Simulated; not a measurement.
System: Ge₃As₂.

Input file:

```
crystal:
  lattice:
    - [-1.9276118791, 6.0962097526, 2.4494070935]
    - [1.9276118791, -6.0962097526, 2.4494070935]
    - [1.9276118791, 6.0962097526, -2.4494070935]
  atoms:
    - { symbol: Ge, position: [0.313340171, 0.166607366, 0.146732805] }
    - { symbol: Ge, position: [0.019874561, 0.166607366, 0.853267195] }
    - { symbol: Ge, position: [0.8950971718, 0.3950971718, 0.5] }
    - { symbol: As, position: [0.6655557064, 0.0108435606, 0.6547121458] }
    - { symbol: As, position: [0.3561314148, 0.0108435606, 0.3452878542] }
basis:
  ecutwfc: 420
kpoints:
  mp_grid: { grid: [10, 10, 10] }
  band_path:
    path:
      - [[0.0, 0.0, 0.0], [0.5, -0.5, 0.5], [0.27499536, -0.27499536, 0.72500464]]
      - [[-0.27499536, 0.27499536, 0.27499536], [0.0, 0.0, 0.0], [0.29035916, 0.29035916, -0.29035916]]
      - [[0.70964084, -0.29035916, 0.29035916], [0.5, -0.5, 0.5]]
      - [[0.0, 0.0, 0.0], [0.0, 0.5, 0.0], [0.25, 0.25, 0.25], [0.5, 0.0, 0.0], [0.0, 0.0, 0.0], [0.0, 0.0, 0.5], [0.25, 0.25, 0.25]]
    npoints: 14
hamiltonian:
  xc: pbe
scf:
  occupations: { method: gaussian, width: 0.1 }
  n_extra_bands: 12
output:
  forces: true
  stress: true
  eigenvalues: true
  populations: true
  dos: { projected: true, de: 0.02, nscf_kmesh: { grid: [12, 12, 12] } }
  bader: true
  write_density: true
  write_potential: true
  elf: true
  volumetric_format: npy
```

Run with:

```sh
dft run input.yaml --threads 1 --pin off --max-ram 2560MiB --backend cpu --events-out ev --progress --plain --runs-dir out
```

Below, planes, directions and counts refer to the conventional cell (a = 3.86 Å, b = 12.19 Å, c = 4.90 Å, α = 90.00°, β = 90.00°, γ = 90.00°).

Space group Imm2; a cell that goes back to a database of computed crystals (as listed there, or changed since), not necessarily the ambient phase; a generated structure, not necessarily the stable one.

Method: DFT PBE, scalar-relativistic, plane waves, PAW.

**Predict the valence pseudo-density and electron localisation function between the atoms.**

Ge–As (2.56 Å): ρ at the midpoint is about 0.44 e/Å³; the ELF peaks at about 0.75 between the atoms.
Bader's partition of the density gives Ge +0.28 and As −0.42 e.

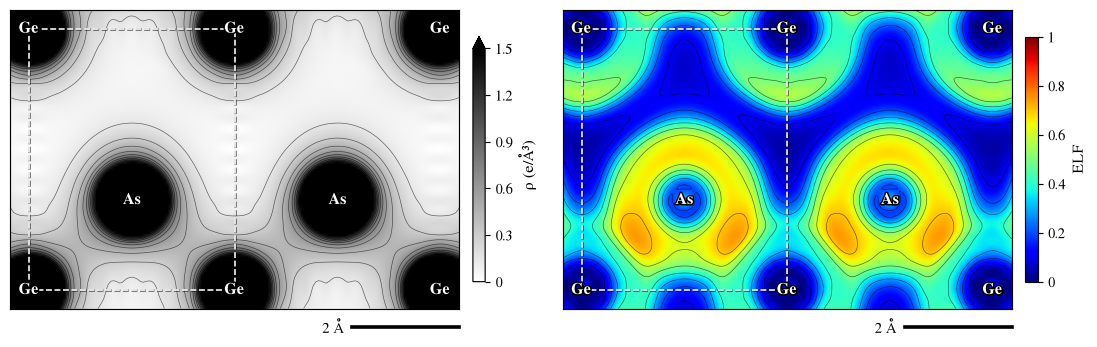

Computed valence pseudo-density and electron localisation function on the (010) plane of the conventional cell, in this order. 

In a PAW calculation such maps are meaningful between the atoms, not at the nuclei.

Time and hardware: the PBE single point behind this (5 atoms in its input) took 6.2 min on one thread of AMD EPYC 7R43 (Zen 3), with a peak memory of 1.2 GiB. The host was shared, and the program was a development build.
